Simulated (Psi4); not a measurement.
## H2: geometry relaxation (part 1 of 2)

H2, SMILES [H][H], computed with MP2/def2-SVP, RHF (Psi4 1.11).

The geometry comes from this level: PBE0-D4/def2-TZVP.

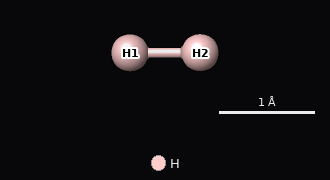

Fig. 1: The starting structure (ball-and-stick view, seen on its broad side; atoms are numbered from 1 in the order of the input).

### The input (input.dat)
```
memory 1.6 GB

molecule system {
  0 1
  H      0.60338955    -0.18746083     0.31274967
  H     -0.60338955     0.18746083    -0.31274967
  units au
  symmetry c1
}

set {
  basis def2-SVP
  puream true
  scf_type df
  num_frozen_docc 0
  g_convergence gau_tight
  geom_maxiter 50
}

energy_value, wavefunction = optimize('mp2', return_wfn=True)
```

Run as:
```bash
psi4 input.dat output.dat -n 1
```

### Log
```
Psi4 1.11 release

gradient() will perform analytic gradient computation.

   => Loading Basis Set <=

    Name: DEF2-SVP
    Role: ORBITAL
    Keyword: BASIS

         ---------------------------------------------------------
                                   SCF
                              RHF Reference
                        1 Threads,   1525 MiB Core
         ---------------------------------------------------------

  ==> Geometry <==

    Molecular point group: c1
    Full point group: D_inf_h

    Geometry (in Bohr), charge = 0, multiplicity = 1:

       Center              X                  Y                   Z               Mass
    ------------   -----------------  -----------------  -----------------  -----------------
         H            0.705005580062     0.000000000000     0.000000000000     1.007825032230
         H           -0.705005580062     0.000000000000     0.000000000000     1.007825032230

  Running in c1 symmetry.

  Rotational constants: A = ************  B =     60.08886  C =     60.08886 [cm^-1]
  Rotational constants: A = ************  B = 1801418.78914  C = 1801418.78914 [MHz]
  Nuclear repulsion =    0.709214244738328

  Charge       = 0
  Multiplicity = 1
  Electrons    = 2
  Nalpha       = 1
  Nbeta        = 1

  ==> Algorithm <==

  SCF Algorithm Type is DF.
  DIIS enabled.
  MOM disabled.
  Fractional occupation disabled.
  Guess Type is SAD.
  Energy threshold   = 1.00e-10
  Density threshold  = 1.00e-10
  Integral threshold = 1.00e-12

  ==> Primary Basis <==

  Basis Set: DEF2-SVP
    Blend: DEF2-SVP
    Number of shells: 6
    Number of basis functions: 10
    Number of Cartesian functions: 10
    Spherical Harmonics?: true
    Max angular momentum: 1

   => Loading Basis Set <=

    Name: (DEF2-SVP AUX)
    Role: JKFIT
    Keyword: DF_BASIS_SCF

  ==> Integral Setup <==

  DFHelper Memory: AOs need 0.000 GiB; user supplied 1.118 GiB.
  SCF_SUBTYPE=INCORE selected. In-core MEM_DF algorithm will be used.
  Using in-core AOs.

  ==> MemDFJK: Density-Fitted J/K Matrices <==

    J tasked:                   Yes
    K tasked:                   Yes
    wK tasked:                   No
    Memory [MiB]:              1144
    Algorithm:                 Core
    Schwarz Cutoff:           1E-12
    Mask sparsity (%):       0.0000
    Fitting Condition:        1E-10

   => Auxiliary Basis Set <=

  Basis Set: (DEF2-SVP AUX)
    Blend: DEF2-UNIVERSAL-JKFIT
    Number of shells: 12
    Number of basis functions: 36
    Number of Cartesian functions: 40
    Spherical Harmonics?: true
    Max angular momentum: 2

  Minimum eigenvalue in the overlap matrix is 4.8273352533E-02.
  Reciprocal condition number of the overlap matrix is 1.5582023112E-02.
    Using symmetric orthogonalization.

  ==> Pre-Iterations <==

  SCF Guess: Superposition of Atomic Densities via on-the-fly atomic UHF (no occupation information).

   -------------------------
    Irrep   Nso     Nmo
   -------------------------
     A         10      10
   -------------------------
    Total      10      10
   -------------------------

  ==> Iterations <==

                           Total Energy        Delta E     RMS |[F,P]|

   @DF-RHF iter SAD:    -0.85038218169202   -8.50382e-01   0.00000e+00
   @DF-RHF iter   1:    -1.12631953621721   -2.75937e-01   4.82978e-03 ADIIS/DIIS
   @DF-RHF iter   2:    -1.12886344205495   -2.54391e-03   8.74532e-04 ADIIS/DIIS
   @DF-RHF iter   3:    -1.12894969764944   -8.62556e-05   3.92382e-05 DIIS
   @DF-RHF iter   4:    -1.12894978560614   -8.79567e-08   6.74127e-07 DIIS
   @DF-RHF iter   5:    -1.12894978565711   -5.09781e-11   1.45581e-09 DIIS
   @DF-RHF iter   6:    -1.12894978565711    6.66134e-16   1.63701e-12 DIIS
  Energy and wave function converged.

  ==> Post-Iterations <==

    Orbital Energies [Eh]
    ---------------------

    Doubly Occupied:

       1A     -0.590622

    Virtual:

       2A      0.196465     3A      0.481081     4A      0.957697
       5A      1.421336     6A      1.421336     7A      2.091717
       8A      2.218180     9A      2.218180    10A      3.761285

    Final Occupation by Irrep:
              A
    DOCC [     1 ]
    NA   [     1 ]
    NB   [     1 ]

  @DF-RHF Final Energy:    -1.12894978565711

   => Energetics <=

    Nuclear Repulsion Energy =              0.7092142447383283
    One-Electron Energy =                  -2.4950840983037486
    Two-Electron Energy =                   0.6569200679083061
    Total Energy =                         -1.1289497856571140

Computation Completed

Properties will be evaluated at   0.000000,   0.000000,   0.000000 [a0]

Properties computed using the SCF density matrix

 Multipole Moments:

 ------------------------------------------------------------------------------------
     Multipole            Electronic (a.u.)      Nuclear  (a.u.)        Total (a.u.)
 ------------------------------------------------------------------------------------

 L = 1.  Multiply by 2.5417464519 to convert [e a0] to [Debye]
 Dipole X            :         -0.0000000            0.0000000           -0.0000000
 Dipole Y            :          0.0000000            0.0000000            0.0000000
 Dipole Z            :         -0.0000000            0.0000000           -0.0000000
 Magnitude           :                                                    0.0000000

 ------------------------------------------------------------------------------------

	total time  =          1 seconds =       0.02 minutes

  //>>>>>>>>>>>>>>>>>>>>>>>>>>>>>>>>>>>//
  //               DFMP2               //
  //<<<<<<<<<<<<<<<<<<<<<<<<<<<<<<<<<<<//

   => Loading Basis Set <=

    Name: (DEF2-SVP AUX)
    Role: RIFIT
    Keyword: DF_BASIS_MP2

	 --------------------------------------------------------
	                          DF-MP2
	      2nd-Order Density-Fitted Moller-Plesset Theory
	              RMP2 Wavefunction,   1 Threads

	 --------------------------------------------------------

   => Auxiliary Basis Set <=

  Basis Set: (DEF2-SVP AUX)
    Blend: DEF2-SVP-RI
    Number of shells: 12
    Number of basis functions: 28
    Number of Cartesian functions: 30
    Spherical Harmonics?: true
    Max angular momentum: 2

	 --------------------------------------------------------
	                 NBF =    10, NAUX =    28
	 --------------------------------------------------------
	   CLASS    FOCC     OCC    AOCC    AVIR     VIR    FVIR
	   PAIRS       0       1       1       9       9       0
	 --------------------------------------------------------

  DFHelper Memory: AOs need 0.000 GiB; user supplied 1.118 GiB.
  SCF_SUBTYPE=INCORE selected. In-core MEM_DF algorithm will be used.
  Using in-core AOs.

         ------------------------------------------------------------
                                     CPHF
         ------------------------------------------------------------

  ==> Geometry <==

    Molecular point group: c1
    Full point group: D_inf_h

    Geometry (in Bohr), charge = 0, multiplicity = 1:

       Center              X                  Y                   Z               Mass
    ------------   -----------------  -----------------  -----------------  -----------------
         H            0.705005580062     0.000000000000     0.000000000000     1.007825032230
         H           -0.705005580062     0.000000000000     0.000000000000     1.007825032230

  Nuclear repulsion =    0.709214244738328
  Reference energy  =   -1.128949785657114

  ==> Basis Set <==

  Basis Set: DEF2-SVP
    Blend: DEF2-SVP
    Number of shells: 6
    Number of basis functions: 10
    Number of Cartesian functions: 10
    Spherical Harmonics?: true
    Max angular momentum: 1

   Number of roots    =         1
   Preconditioning    =    JACOBI
   Convergence cutoff =     1E-06
   Maximum iterations =       100

   => Auxiliary Basis Set <=

  Basis Set: (DEF2-SVP AUX)
    Blend: DEF2-UNIVERSAL-JKFIT
    Number of shells: 12
    Number of basis functions: 36
    Number of Cartesian functions: 40
    Spherical Harmonics?: true
    Max angular momentum: 2

  ==> CPHF Iterations <==

  => Iterations <=

             Iter  Converged  Remaining    Residual
  CGR           1          0          1   3.490E-03
  CGR           2          1          0   2.374E-16

    CGRSolver converged.

  ==> DFCorrGrad: Density-Fitted Correlated Gradients <==

    Integrals threads:           1
    Memory [GiB]:            1.118
    Schwarz Cutoff:          0E+00
    Fitting Condition:       1E-10

   => Auxiliary Basis Set <=

  Basis Set: (DEF2-SVP AUX)
    Blend: DEF2-UNIVERSAL-JKFIT
    Number of shells: 12
    Number of basis functions: 36
    Number of Cartesian functions: 40
    Spherical Harmonics?: true
    Max angular momentum: 2

	-----------------------------------------------------------
	 ==================> DF-MP2 Energies <====================
	-----------------------------------------------------------
	 Reference Energy          =      -1.1289497856571140 [Eh]
	 Singles Energy            =      -0.0000000000000000 [Eh]
	 Same-Spin Energy          =      -0.0000000000000000 [Eh]
	 Opposite-Spin Energy      =      -0.0262874542704022 [Eh]
	 Correlation Energy        =      -0.0262874542704022 [Eh]
	 Total Energy              =      -1.1552372399275161 [Eh]
	-----------------------------------------------------------
	 ================> DF-SCS-MP2 Energies <==================
	-----------------------------------------------------------
	 SCS Same-Spin Scale       =       0.3333333333333333 [-]
	 SCS Opposite-Spin Scale   =       1.2000000000000000 [-]
	 SCS Same-Spin Energy      =      -0.0000000000000000 [Eh]
	 SCS Opposite-Spin Energy  =      -0.0315449451244826 [Eh]
	 SCS Correlation Energy    =      -0.0315449451244826 [Eh]
	 SCS Total Energy          =      -1.1604947307815967 [Eh]
	-----------------------------------------------------------

  -Total Gradient:
     Atom            X                  Y                   Z
    ------   -----------------  -----------------  -----------------
       1       -0.004944945677    -0.000000000000     0.000000000000
       2        0.004944945677     0.000000000000    -0.000000000000

	total time  =          0 seconds =       0.00 minutes

    			-----------------------------------------

    			 OPTKING 3.0: for geometry optimizations

    			        with contributions from

    			-----------------------------------------

	                            ===> Fragment 1 <==

	 Z (Atomic Numbers)          Masses                          Geom
	       1.000000             1.007825          0.70500558  0.00000000  0.00000000
	       1.000000             1.007825         -0.70500558  0.00000000  0.00000000

	 - Coordinate -           - BOHR/RAD -       - ANG/DEG -
	 R(1,2)           =         1.410011           0.746146

	        --- Internal Coordinate Step in ANG or DEG, aJ/ANG or AJ/DEG ---
	-------------------------------------------------------------------------------
	           Coordinate      Previous         Force          Change          New
	           ----------      --------        ------          ------        ------
	               R(1,2)       0.74615        0.04074        0.00683       0.75297
	-------------------------------------------------------------------------------

	                                 ==> Convergence Check <==

	Measures of convergence in internal coordinates in au.

	Criteria marked as inactive (o), active & met (*), and active & unmet ( ).

	----------------------------------------------------------------------------------------------~
	   Step    Total Energy     Delta E     Max Force     RMS Force      Max Disp      RMS Disp   ~
	----------------------------------------------------------------------------------------------~
	  Convergence Criteria              o    1.50e-05 *    1.00e-05 *    6.00e-05 *    4.00e-05 *~
	----------------------------------------------------------------------------------------------~
	     1      -1.15523724   -1.16e+00 o    4.94e-03      4.94e-03      1.29e-02      1.29e-02    ~
	----------------------------------------------------------------------------------------------

Next Geometry in Ang
	Fragment 1 (Ang)

	    H   0.3764865960   0.0000000000   0.0000000000
	    H  -0.3764865960   0.0000000000   0.0000000000

    Structure for next step:
    Molecular point group: c1
    Full point group: D_inf_h

    Geometry (in Bohr), charge = 0, multiplicity = 1:

    H            0.711456556326     0.000000000000     0.000000000000
    H           -0.711456556326     0.000000000000     0.000000000000

gradient() will perform analytic gradient computation.

  ==> Geometry <==

    Molecular point group: c1
    Full point group: D_inf_h

    Geometry (in Bohr), charge = 0, multiplicity = 1:

       Center              X                  Y                   Z               Mass
    ------------   -----------------  -----------------  -----------------  -----------------
         H            0.711456556326     0.000000000000     0.000000000000     1.007825032230
         H           -0.711456556326     0.000000000000     0.000000000000     1.007825032230

  Running in c1 symmetry.

  Rotational constants: A = ************  B =     59.00412  C =     59.00412 [cm^-1]
  Rotational constants: A = ************  B = 1768898.95438  C = 1768898.95438 [MHz]
  Nuclear repulsion =    0.702783600142494

  Charge       = 0
  Multiplicity = 1
  Electrons    = 2
  Nalpha       = 1
  Nbeta        = 1

  ==> Algorithm <==

  SCF Algorithm Type is DF.
  DIIS enabled.
  MOM disabled.
  Fractional occupation disabled.
  Guess Type is READ.
  Energy threshold   = 1.00e-10
  Density threshold  = 1.00e-10
  Integral threshold = 1.00e-12

   => Loading Basis Set <=

    Name: DEF2-SVP
    Role: ORBITAL
    Keyword: BASIS

  Reading orbitals from file scr/output.system.15310.180.npy, no projection.

   => Auxiliary Basis Set <=
```

The Psi4 run behind this (2 atoms in its input) took 3.9 s on one thread of AMD EPYC 7R43 (Zen 3). The host was shared with other jobs.
